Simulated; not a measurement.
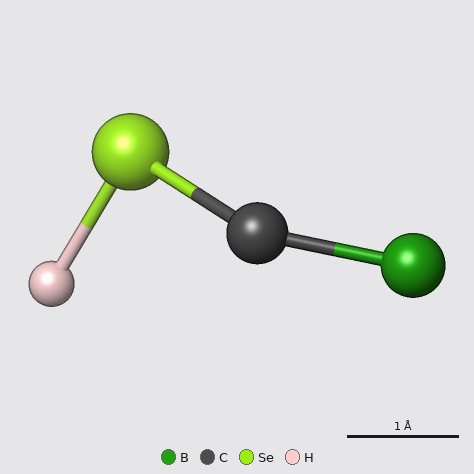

Ball-and-stick drawing of a structure.

The computed structure is the end point of a PBE0-D4/def2-TZVP optimisation. No frequency run is at hand to confirm it as a minimum.

**Which formula does it have?**

CHBSe, 4 atoms: 1 carbon, 1 hydrogen, 1 boron and 1 selenium.

**How many bonds of each kind are drawn?**

1 C–B, 1 C–Se, 1 Se–H. Sticks follow a distance rule.

More results for the same structure follow; atom numbers are the same in all pictures, views and colours differ.

Shape

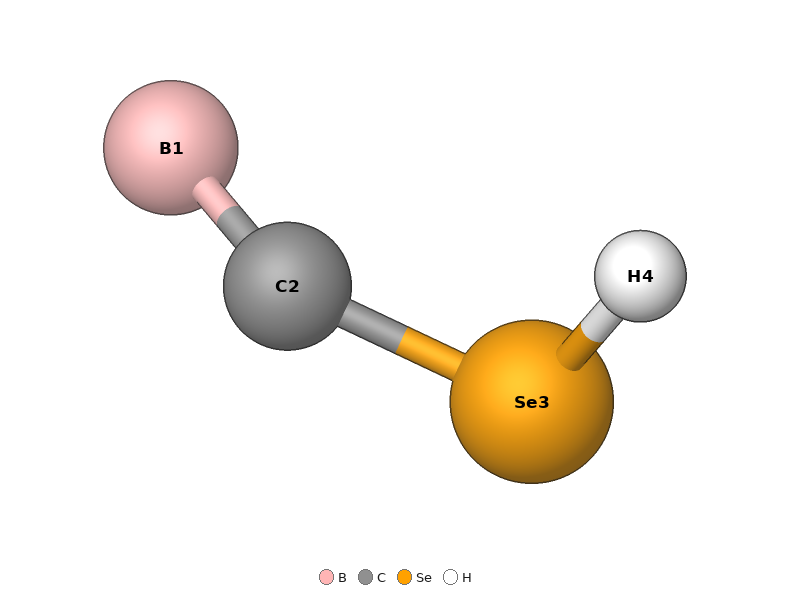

Numbered structure. No frequency run is at hand to confirm it as a minimum.

Give these bond angles: B1–C2–Se3, C2–Se3–H4.

```csv
angle,degrees
B1–C2–Se3,138.4
C2–Se3–H4,101.8
```

Electronic properties

No frequency run is at hand to confirm it as a minimum. Method: RKS PBE0-D4/def2-TZVPP.

Predict the main results.

- HOMO energy (Kohn–Sham orbital): −6.51 eV
- LUMO energy (Kohn–Sham orbital): −4.24 eV
- HOMO–LUMO gap: 2.27 eV

Charges

The questions are on Mulliken charges. No frequency run is at hand to confirm it as a minimum. Properties computed with RKS PBE0-D4/def2-TZVP.

Give the Mulliken charges atom by atom.

| atom | value (e) |
| --- | --- |
| B1 | −0.11 |
| C2 | −0.20 |
| Se3 | 0.19 |
| H4 | 0.12 |

Dipole moment

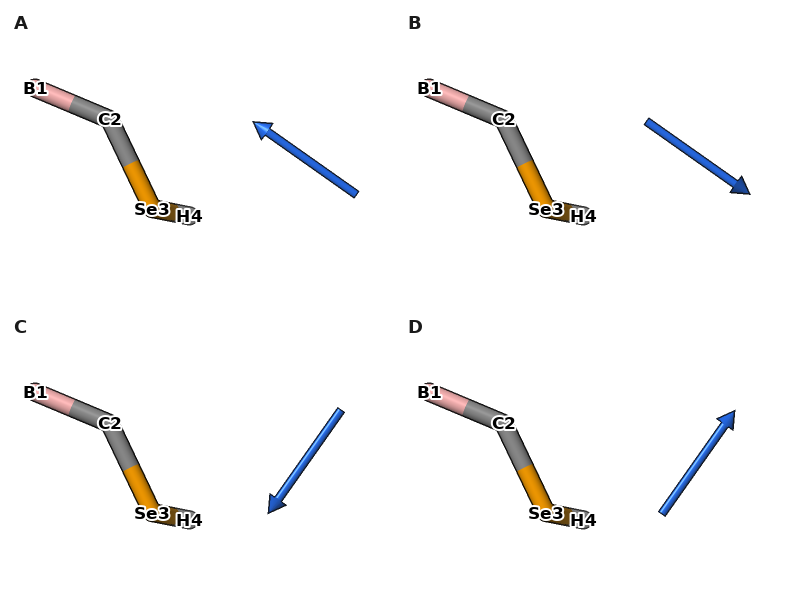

The same molecule four times, each with an arrow. No frequency run is at hand to confirm it as a minimum. Method: RKS PBE0-D4/def2-TZVP.

**Which arrow points along the dipole moment, from the negative to the positive end?**

B. The dipole moment is 3.24 D; it points from the side of B1 to the side of H4 (the outermost atoms at the two ends).

Mulliken values depend strongly on the basis set and can even reverse the polarity of a bond.

Wall times with 4 atoms in the input: PBE0-D4/def2-TZVPP, 1.7 s; PBE0-D4/def2-TZVP, 17 s. They ran on 2 threads of Arm Neoverse V1. Launch command: `dft run in.yaml --threads 2 --pin off --events-out ev --progress --plain --max-ram 4352MiB`. This isn't a like-for-like benchmark. The hosts were shared, and the program was a development build.
